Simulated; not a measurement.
## Single-point calculation of CuSn$_{2}$

- system: CuSn$_{2}$ (6 atoms in the cell)
- method: DFT, PBE, plane waves, PAW, no spin polarisation

The structure was made by a generator, so it may or may not be a known phase. Figures and captions count atoms from 1; the log counts them from 0 in places.

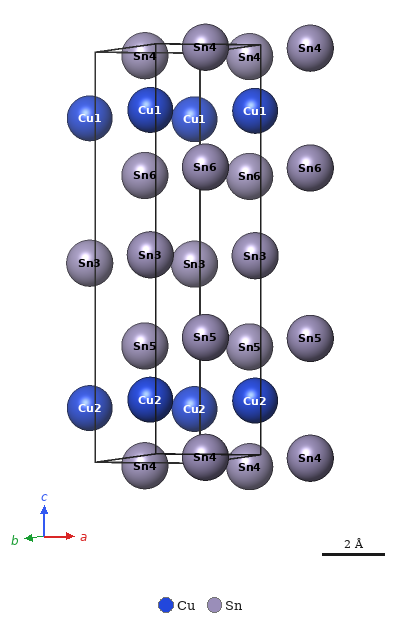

The structure as given in the input (spheres-only view of the cell of the calculation, repeated 2 × 2 × 1, seen at an oblique angle; atoms are numbered from 1 in the order of the input).

The input:
```yaml
crystal:
  lattice:
    - [3.4237918781, 0.0, 0.0]
    - [-1.711895939, 2.9650907438, 0.0]
    - [0.0, 0.0, 13.402546631]
  atoms:
    - { symbol: Cu, position: [0.3333333333, 0.6666666667, 0.8532937658] }
    - { symbol: Cu, position: [0.3333333333, 0.6666666667, 0.1467062342] }
    - { symbol: Sn, position: [0.3333333333, 0.6666666667, 0.5] }
    - { symbol: Sn, position: [0.6666666667, 0.3333333333, 0.0] }
    - { symbol: Sn, position: [0.6666666667, 0.3333333333, 0.2921671687] }
    - { symbol: Sn, position: [0.6666666667, 0.3333333333, 0.7078328313] }
kpoints:
  mp_grid: { grid: [12, 12, 4] }
hamiltonian:
  xc: pbe
scf:
  occupations: { method: gaussian, width: 0.1 }
output:
  forces: true
  eigenvalues: true
  stress: true
accuracy: high
```

Hardware: 1 thread of Arm Neoverse V1, 24 GiB of memory available, shared host.

Command:
```bash
dft run input.yaml --threads 1 --pin off --max-ram 2560MiB --backend cpu --events-out ev --progress --plain --runs-dir out
```

Output:
```
Engine: dft, aarch64-unknown-linux-gnu
Pseudopotentials: kind: paw
Pseudopotential: Cu, paw, valence charge 19, recommended cutoff 420 eV (normal), Cu.paw
Pseudopotential: Sn, paw, valence charge 14, recommended cutoff 420 eV (normal), Sn.paw
Functional definition: PBE
  parameter kappa = 0.804
  parameter beta = 0.06672455060314922
  exchange = pbe_x(kappa = kappa, mu = beta*pi^2/3)
  correlation = pbe_c(beta = beta)
Crystal: 6 atoms, lattice volume = 136.061 Å³
Basis set: ecut = 420 eV, 2637 PW (Γ), exchange–correlation on 54×54×216 points (8 copies of the dense FFT grid, shifted against one another)
Bands: 57, of which v1, the nominal top of the filled ones, is band 47 counted from 1 (46 counted from 0)
Symmetry: 12 space group operations
Space group: P-6m2 (ITA 187), of the structure as read, at distance tolerance 5.1e-5 Å
k-points: 57 of 576 (time reversal used)
Non-local potential: Cu, projectors of the file, l = 0: 3, l = 1: 2, l = 2: 3, l = 3: 1
Non-local potential: Sn, projectors of the file, l = 0: 2, l = 1: 2, l = 2: 2, l = 3: 2
PAW form: soft (Blöchl's): semilocal exchange-correlation on the pseudo side does not see the compensation charge
PAW one-centre angular grid: Cu, 590 points (default); XC on 64 Gauss nodes
PAW one-centre angular grid: Sn, 590 points (default); XC on 64 Gauss nodes
Initial density: superposition of atomic densities (neutral atoms: chi_scale 0, normalization atom), corrected by the library's trained network
Initial wavefunctions: pseudopotential atomic-orbital guess
Functional: x = pbe(κ = 0.804, μ = 0.2195149727645171), c = pbe(β = 0.06672455060314922)
SCF iter   1: F=—  HF=-37346.247600 eV  |F-HF|=—  |Δ(HF+E_count)|=         —  Δρ=2.53e-3  dr2=1.50e-2  ethr=1.77e-3  ⟨swp⟩=8.2  Hψ=13550  notcnv=0  defer=11
preconditioner: auto → Kerker (q_TF=auto, 2.565 Å⁻¹)  [metal: Δε(μ)=0.045 eV  Ē_g=16.222 eV  σ=0.100 eV  W_gap=0.25  n_scr=52 (ndim 8)  ℏωp=28.1 eV  f_vac=0.000  D(μ)=1.97/eV (n_scr^D=6)]
SCF iter   2: F=—  HF=-37346.247526 eV  |F-HF|=—  |Δ(HF+E_count)|=   7.41e-5  Δρ=1.01e-3  dr2=4.72e-3  ethr=1.60e-5  ⟨swp⟩=2.0  Hψ=4484  notcnv=0  defer=13
SCF iter   3: F=—  HF=-37346.247341 eV  |F-HF|=—  |Δ(HF+E_count)|=   1.85e-4  Δρ=8.62e-4  dr2=2.46e-3  ethr=5.03e-6  ⟨swp⟩=2.0  Hψ=3675  notcnv=0  defer=13
SCF iter   4: F=—  HF=-37346.247098 eV  |F-HF|=—  |Δ(HF+E_count)|=   2.43e-4  Δρ=1.58e-4  dr2=1.29e-4  ethr=2.61e-6  ⟨swp⟩=1.6  Hψ=3286  notcnv=0  defer=13
SCF iter   5: F=—  HF=-37346.247091 eV  |F-HF|=—  |Δ(HF+E_count)|=   6.58e-6  Δρ=1.33e-4  dr2=2.33e-5  ethr=1.37e-7  ⟨swp⟩=2.0  Hψ=4019  notcnv=0  defer=13
SCF iter   6: F=—  HF=-37346.247095 eV  |F-HF|=—  |Δ(HF+E_count)|=   3.42e-6  Δρ=2.13e-5  dr2=1.65e-6  ethr=2.48e-8  ⟨swp⟩=2.0  Hψ=3715  notcnv=0  defer=13
SCF iter   7: F=—  HF=-37346.247095 eV  |F-HF|=—  |Δ(HF+E_count)|=   1.23e-7  Δρ=1.24e-5  dr2=3.43e-7  ethr=1.75e-9  ⟨swp⟩=2.0  Hψ=4021  notcnv=0  defer=13
iter 8 met the thresholds in force, and the SCF goes on for the forces or the stress (scf.convergence.dr2_threshold)
SCF iter   8: F=-37346.247095 eV  HF=-37346.247095 eV  |F-HF|=3.21e-8  |Δ(HF+E_count)|=   5.95e-9  Δρ=3.37e-6  dr2=2.84e-8  ethr=1.06e-10  ⟨swp⟩=9.3  Hψ=12858  notcnv=0
SCF iter   9: F=—  HF=-37346.247095 eV  |F-HF|=—  |Δ(HF+E_count)|=   3.49e-9  Δρ=1.42e-6  dr2=8.35e-9  ethr=3.02e-11  ⟨swp⟩=2.0  Hψ=4908  notcnv=0
SCF iter  10: F=—  HF=-37346.247095 eV  |F-HF|=—  |Δ(HF+E_count)|=  6.55e-10  Δρ=3.23e-7  dr2=4.44e-10  ethr=8.88e-12  ⟨swp⟩=1.3  Hψ=3111  notcnv=0
SCF iter  11: F=—  HF=-37346.247095 eV  |F-HF|=—  |Δ(HF+E_count)|=    0.00e0  Δρ=2.76e-7  dr2=1.40e-10  ethr=1.00e-12  ⟨swp⟩=4.9  Hψ=10388  notcnv=0
SCF iter  12: F=-37346.247095 eV  HF=-37346.247095 eV  |F-HF|=0.00e0  |Δ(HF+E_count)|=  1.46e-11  Δρ=2.76e-8  dr2=2.18e-12  ethr=1.00e-12  ⟨swp⟩=4.0  Hψ=9595  notcnv=0
SCF 1 converged in 12 iterations: F = -37346.247095 eV  dr2 = 2.18e-12
  greatest PAW one-centre occupation: 1.000 electrons in one spin orbital (limit 2), on the Cu atom at site 0 (counted from 0), in its partial waves of l = 0
```

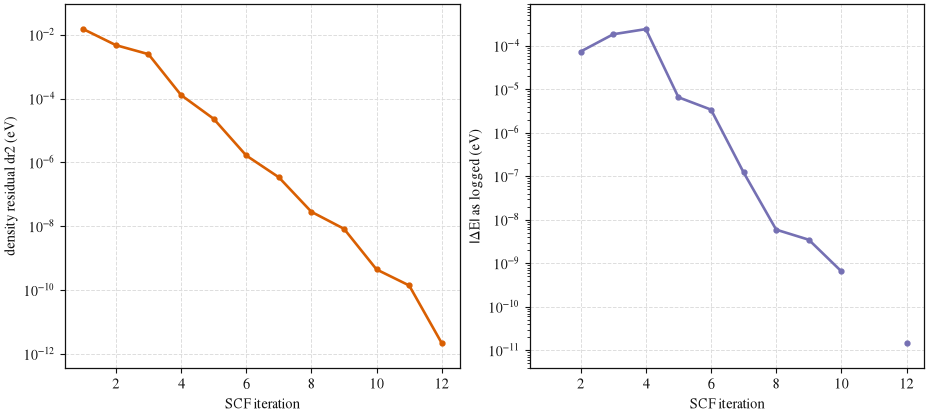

Convergence of the self-consistent field: density residual dr2 and size of the energy change against the SCF iteration. The residual falls at every step.

```
SCF converged after 12 iterations
Free energy (F): -37346.247095 eV
Harris-Foulkes:  -37346.247095 eV  (|F-HF|=0.00e0)
Internal energy: -37346.237440 eV  (E = F + TS)
E sigma→0 (E₀):  -37346.242267 eV
Entropy (-TS):   -0.009655 eV (-1.609 meV/atom)
Fermi energy:    11.532361 eV
--- Per-component energies (eV) ---
  E_band       = -1209.822727
  E_kinetic    = 1344.017313
  E_local      = -16278.331352  (includes V_loc(G=0)·N_el)
  E_nonlocal   = 659.028907
  E_hartree    = 8006.967857
  E_xc         = -1707.797567
  E_vxc        = -612.756068  (∫ρ·V_xc dr)
  E_paw        = -19876.404492  (= ΣΔE_a)
  E_vpaw       = -2335.717684  (= ΣTr[D̂ρ^β])
  E_aug_tail   = 0.000544  (compensation charges beyond the density's cutoff)
  E_ewald      = -9493.718650
  E_smearing   = -0.009655  (= −TS)
  E_closure    = -0.000000  (closes the sum)
  Σ components = -37346.247095   (vs F -37346.247095, Δ=0.00e0)
--- Forces (eV/Å), atoms counted from 1 ---
  atom   1  Cu     0.00000000     0.00000000     0.00109705
  atom   2  Cu    -0.00000000     0.00000000    -0.00109705
  atom   3  Sn     0.00000000    -0.00000000     0.00000000
  atom   4  Sn     0.00000000     0.00000000     0.00000000
  atom   5  Sn     0.00000000     0.00000000     0.00040077
  atom   6  Sn     0.00000000     0.00000000    -0.00040077
  max |Σ_I F_I| component: 2.96e-16 eV/Å
--- Stress (GPa, compression-positive) ---
        0.003073      -0.000000       0.000000
       -0.000000       0.003073       0.000000
        0.000000       0.000000      -0.004905
  P = ⅓ Tr σ = 0.0004 GPa (0.004 kbar)
--- Band table (eV; the first three rows and the last of 57) ---
  k-point 0: bands = ["-101.2213", "-101.2213", "-58.6710", "-58.6710", "-58.5727", "-58.5727", "-58.5727", "-58.5727", "-10.0377", "-10.0098", "-10.0098", "-10.0074", "-10.0074", "-9.9671", "-9.9671", "-9.9586", "-9.9315", "-9.9315", "-9.9209", "-9.9209", "-9.9099", "-9.9069", "-9.9006", "-9.9006", "-9.8389", "-9.8389", "-9.8327", "-9.8327", "0.7027", "1.4132", "1.5830", "3.4240", "5.7132", "7.9658", "8.4191", "8.5225", "8.5225", "8.5674", "8.5674", "8.5855", "8.5855", "8.6366", "8.6366", "9.1356", "9.9415", "14.9377", "16.5180", "17.0757", "17.0757", "17.6722", "17.6722", "17.7646", "17.7646", "18.5511", "18.5511", "20.7119", "20.7119"]
  k-point 1: bands = ["-101.2213", "-101.2213", "-58.6710", "-58.6710", "-58.5727", "-58.5727", "-58.5727", "-58.5727", "-10.0377", "-10.0098", "-10.0098", "-10.0074", "-10.0074", "-9.9671", "-9.9671", "-9.9586", "-9.9315", "-9.9315", "-9.9209", "-9.9209", "-9.9104", "-9.9066", "-9.9007", "-9.9007", "-9.8388", "-9.8388", "-9.8328", "-9.8328", "0.7532", "1.1536", "1.8873", "3.2326", "6.0305", "7.6527", "8.4039", "8.5225", "8.5225", "8.5673", "8.5673", "8.5855", "8.5855", "8.6366", "8.6366", "8.7642", "10.6982", "14.0569", "17.1180", "17.1180", "17.4637", "17.4637", "17.4964", "17.9821", "17.9821", "18.5021", "18.5021", "20.7215", "20.7215"]
  k-point 2: bands = ["-101.2213", "-101.2213", "-58.6710", "-58.6710", "-58.5727", "-58.5727", "-58.5727", "-58.5727", "-10.0377", "-10.0098", "-10.0098", "-10.0074", "-10.0074", "-9.9671", "-9.9671", "-9.9586", "-9.9315", "-9.9315", "-9.9209", "-9.9209", "-9.9107", "-9.9062", "-9.9007", "-9.9007", "-9.8387", "-9.8387", "-9.8328", "-9.8328", "0.8825", "0.9303", "2.1135", "3.0178", "6.5596", "7.0745", "8.3910", "8.5225", "8.5225", "8.5673", "8.5673", "8.5855", "8.5855", "8.6366", "8.6366", "8.6481", "11.3912", "13.2782", "17.2070", "17.2070", "17.3028", "17.3028", "18.1309", "18.1309", "18.4277", "18.4277", "18.4907", "20.1631", "20.7331"]
  k-point 56: bands = ["-101.2212", "-101.2212", "-58.6708", "-58.6708", "-58.5739", "-58.5739", "-58.5738", "-58.5738", "-10.0148", "-10.0040", "-9.9875", "-9.9564", "-9.9525", "-9.9497", "-9.9495", "-9.9466", "-9.9440", "-9.8917", "-9.8867", "-9.8864", "-9.8761", "-9.8721", "-9.8708", "-9.8688", "-9.8592", "-9.8482", "-9.8236", "-9.8132", "5.1571", "5.5480", "5.8839", "5.9793", "7.1415", "7.6145", "7.9192", "8.0273", "8.1841", "8.2827", "8.3799", "8.5774", "8.8104", "8.9038", "9.1476", "9.3142", "9.3802", "9.4213", "9.6621", "9.8869", "10.9597", "10.9741", "12.2337", "12.6369", "12.9196", "13.3886", "14.5366", "15.6532", "16.1260"]
```

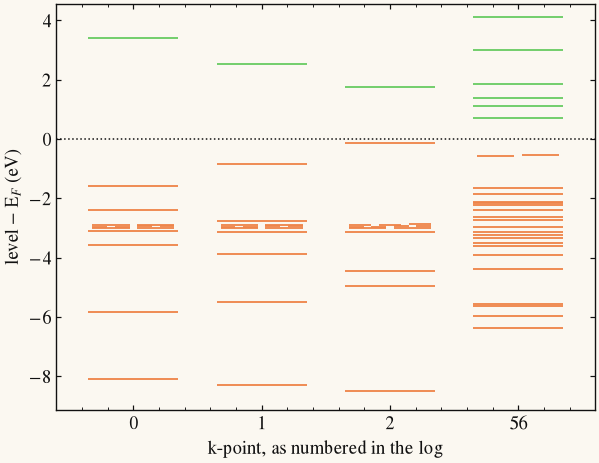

Kohn–Sham levels near the Fermi level (dotted) at the few k-points that the log prints; levels within 0.02 eV of each other stand side by side. The system is metallic on the full mesh.

Summary:

- outcome: converged
- space group (tolerance 0.01 Å): P-6m2 (187)
- electrons treated: 94
- free energy: −37346.2471 eV
- Fermi energy: 11.532 eV
- gap on the k-point mesh: none (metallic)
- pressure: 0.00 GPa
- largest force (length of the vector): 0.001 eV/Å
- wall time: 57 s
- peak memory: 0.57 GiB

Remarks:

Settings chosen away from the usual ones: accuracy set to high; basis.ecutwfc removed.
